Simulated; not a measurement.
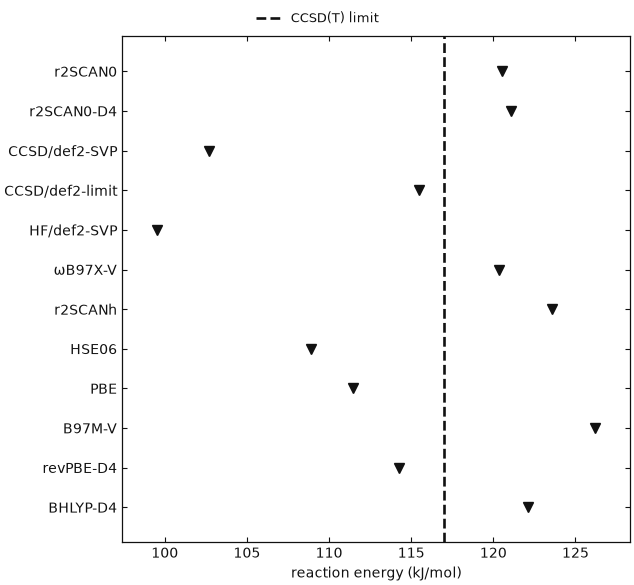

Electronic reaction energy of CH₅FS₂Si (CS[SiH](F)S) + H₂ ([H][H]) → CH₆S₂Si (CS[SiH2]S) + HF (F) (SMILES in brackets) at several levels (functionals in def2-TZVPP unless a basis is named), isolated molecules at PBE0-D4 triple-zeta geometries, minima by their frequencies, no zero-point or thermal terms. The line is frozen-core CCSD(T) at the basis limit (MP2 extrapolated from triple and quadruple zeta, plus CCSD(T) less MP2 in a smaller set). No dispersion term is added to r2SCAN0, r2SCANh, HSE06 and PBE. The distance of CCSD/def2-SVP and HF/def2-SVP to the limit includes basis error.

Question: What do zero-point energy and temperature add?

Answer: Zero-point change 12.0 kJ/mol; at 298.15 K and 1 bar the CCSD(T) limit plus thermal terms gives an enthalpy of reaction of 126.6 and a free energy of 121.5 kJ/mol (harmonic PBE0-D4 modes, ideal gas).

Question: Which level comes closest to the line (CCSD(T) limit), and which misses most?

Answer: Closest CCSD/def2-limit (115.5 kJ/mol), against 117.0 kJ/mol; farthest HF/def2-SVP (99.5 kJ/mol).

Note: one conformer of each flexible molecule.
